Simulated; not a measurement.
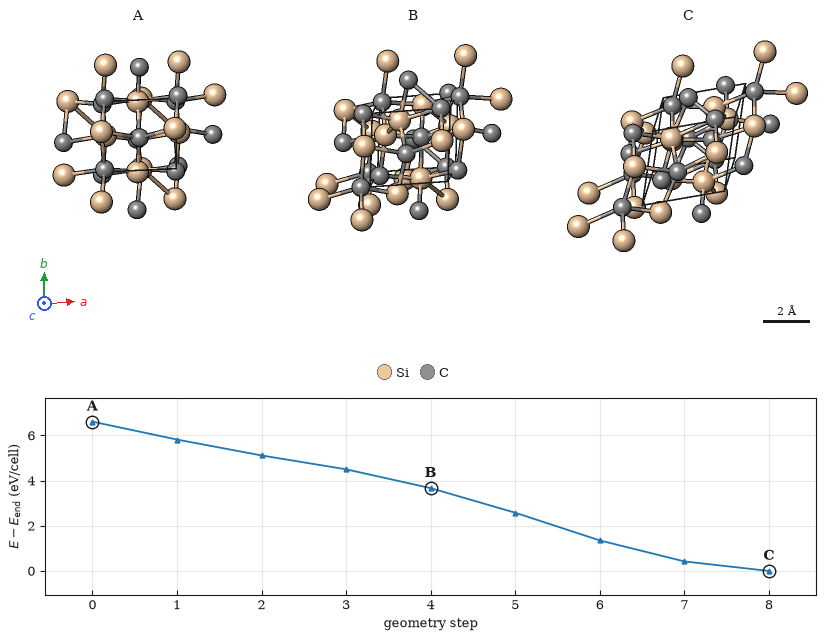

Frames of a relaxation of a crystal of SiC (built on the litharge type) (coarse preliminary run), marked on the history of the run. The picture is a ball-and-stick view of the cell of the calculation, seen along the c axis.

Computed with DFT r2SCAN, scalar-relativistic, plane waves, PAW.

The input:
```yaml
crystal:
  lattice:
    - [3.2526351663, 0.0702110808, 0.0054746719]
    - [0.0702110808, 3.1154225391, -0.0706138365]
    - [0.0152646097, -0.1968871688, 8.6262380726]
  atoms:
    - { symbol: Si, position: [0.9822852622, 0.5734757514, 0.1571308067] }
    - { symbol: Si, position: [1.0377032161, 0.5156215882, 0.6352486086] }
    - { symbol: Si, position: [0.5243265806, 0.024648605, 0.3548669431] }
    - { symbol: Si, position: [0.4731441211, -0.0206668841, 0.8752490018] }
    - { symbol: C, position: [0.0247233982, 0.036649152, -0.0027469034] }
    - { symbol: C, position: [-0.0072370356, -0.0359785049, 0.4986550123] }
    - { symbol: C, position: [0.4984966976, 0.4643833671, -0.0088021696] }
    - { symbol: C, position: [0.4665577598, 0.4418669253, 0.4903987005] }
basis:
  ecutwfc: 500
kpoints:
  mp_grid: { grid: [8, 8, 4] }
hamiltonian:
  xc: r2scan
scf:
  occupations: { method: gaussian, width: 0.1 }
output:
  forces: true
  stress: true
  eigenvalues: true
relax:
  adjacent_minimum: "off"
  f_tol: 0.015
  max_steps: 120
  cell: { stress_tol: 0.15 }
```

Run as
```bash
dft run input.yaml --threads 1 --pin off --max-ram 3072MiB --backend cpu --events-out ev --progress --plain --runs-dir out
```

**What happens along the run?**

The run was cut off at its time limit before the relaxation converged, so the last structure is only a point on the way. The atom that moves furthest relative to the cell is Si4 (1.24 Å roughly along [−1 −1 0]). By element the largest moves are Si 1.24 Å, C 1.04 Å. The drawn cell changes as follows: a 3.253 → 3.695 Å (+13.6 %), b 3.117 → 3.380 Å (+8.4 %), c 8.628 → 8.591 Å (−0.4 %), α 92.6° → 111.7°, β 89.8° → 97.6°, γ 87.5° → 71.8°; the volume changes by +8.5 %. Some distances before and after: Si2–Si4 3.037 → 4.531 Å, Si2–Si4 (another image) 3.035 → 4.455 Å, Si1–Si3 2.994 → 4.337 Å, Si1–Si3 (another image) 2.921 → 4.157 Å. New bonds form, among them: C5–C7 (2.13 → 1.53 Å), Si2–Si4 (2.88 → 2.40 Å). Among the angles between lasting bonds that change: Si2–C8–Si3 125.3° → 85.3°, Si2–C6–Si3 121.8° → 85.1°, Si1–Si3–C8 149.7° → 113.6°. The space group stays P1 (No. 1). Over 8 geometry steps the energy falls by 6.612 eV per cell of the calculation. The largest force component goes from 3.2 to 2.2 eV/Å. The pressure goes from 10.19 to −3.61 GPa. Cost: 9.4 min on 1 thread of Arm Neoverse V2 (shared host), peak memory 0.64 GiB. From step 0 to 4: Si4 moves most (0.65 Å), volume +14.0 %, energy −2.945 eV per cell of the calculation. From step 4 to 8: Si4 moves most (0.51 Å), volume −4.8 %, energy −3.667 eV per cell of the calculation.

```
step  E − E(0), meV/atom  largest force component, eV/Å  pressure, GPa  volume, Å³/atom
   0                0.00                         3.1896          10.19           10.916
   1              -99.19                         2.2793           3.92           11.477
   2             -187.12                         0.9466           0.32           11.841
   3             -263.90                         1.2302          -0.93           12.167
   4             -368.10                         1.8246          -2.67           12.444
   5             -504.18                         1.7707          -4.11           12.533
   6             -657.58                         1.3874          -5.57           12.383
   7             -773.77                         1.4760          -4.48           12.032
   8             -826.53                         2.2206          -3.61           11.841
```
